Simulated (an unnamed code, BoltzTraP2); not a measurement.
Cs3TeCl (invented, antiperovskite type), space group Pm-3m: electronic bands.

Level of theory: DFT PBEsol, scalar-relativistic, plane waves, PAW, in the unnamed code. Settings: cutoff 420 eV, 4×4×4 k-mesh, Gaussian occupations, smearing width 0.01 eV, band mesh 8×8×8. The valence top is 3-fold degenerate, so holes have several branches whose masses depend on direction. Spin–orbit coupling, left out here, would split a branch off, which lowers the hole density of states and the p-type Seebeck coefficient. Semilocal functionals usually give gaps that are too small, and light masses that are too light along with them. Spin–orbit coupling is left out, which can shift and split bands of the heavier elements.

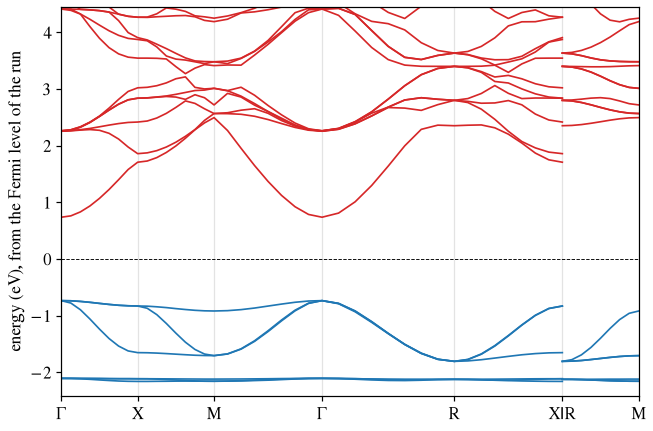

Electronic bands along the path; lines of filled and empty bands in two colours.

Question: What does this show?

The 50 valence electrons fill 25 bands exactly, which allows a gap. On this path the gap is direct, 1.47 eV, with the valence top at Γ and the conduction bottom at Γ.

Measured cost of this study's runs, whether or not they are used above (Cs3TeCl, 5 atoms), all on 4 threads of Intel Xeon Platinum 8559C (Emerald Rapids), shared host:

| program | run | level | k-mesh | cutoff | dense mesh | runs | wall time |
| --- | --- | --- | --- | --- | --- | --- | --- |
| unnamed code | SCF | PBEsol | 4×4×4 | 420 eV | – | 4 | 1.8 to 5.9 s each |
| unnamed code | cell relaxation | PBEsol | 4×4×4 | 420 eV | – | 3 | 2.9 to 12 s each |
| unnamed code | SCF, dense-mesh levels and bands, from a saved state | PBEsol | 4×4×4 | 420 eV | 8×8×8 | 1 | 5.1 s |
| unnamed code | SCF and states at listed k-points, from a saved state | PBEsol | 4×4×4 | 420 eV | – | 1 | 8 s |
| BoltzTraP2 | BoltzTraP2 interpolation and integration | PBEsol | – | – | 8×8×8 | 1 | 3.6 s |
| unnamed code | SCF and states at listed k-points | PBEsol | 4×4×4 | 420 eV | – | 6 | 1.8 to 2.8 s each |
| unnamed code | DFPT phonons | PBEsol | 4×4×4 | 420 eV | – | 1 | 42 s |
| unnamed code | SCF | PBE, spin-orbit | 4×4×4 | 420 eV | – | 1 | 9.7 s |
| unnamed code | SCF, dense-mesh levels and bands, from a saved state | PBE, spin-orbit | 4×4×4 | 420 eV | 6×6×6 | 1 | 51 s |
| unnamed code | SCF and states at listed k-points, from a saved state | PBE, spin-orbit | 4×4×4 | 420 eV | – | 1 | 1.9 min |
| BoltzTraP2 | BoltzTraP2 interpolation and integration | PBE, spin-orbit | – | – | 6×6×6 | 1 | 3.1 s |
| unnamed code | SCF | r2SCAN | 4×4×4 | 500 eV | – | 2 | 4.2 to 10 s each |
| unnamed code | SCF, dense-mesh levels and bands, from a saved state | r2SCAN | 4×4×4 | 500 eV | 6×6×6 | 1 | 9.2 s |
| unnamed code | SCF and states at listed k-points, from a saved state | r2SCAN | 4×4×4 | 500 eV | – | 1 | 18 s |
| BoltzTraP2 | BoltzTraP2 interpolation and integration | r2SCAN | – | – | 6×6×6 | 1 | 3.3 s |
| unnamed code | DFPT phonons and dynamical quadrupoles (altered settings) | PBEsol | 4×4×4 | 420 eV | – | 1 | 38 s |

[Hosts, paths, dates, database ids (printed as entryN), source tags and the programs' standing remarks are cut or masked in the printed files.]
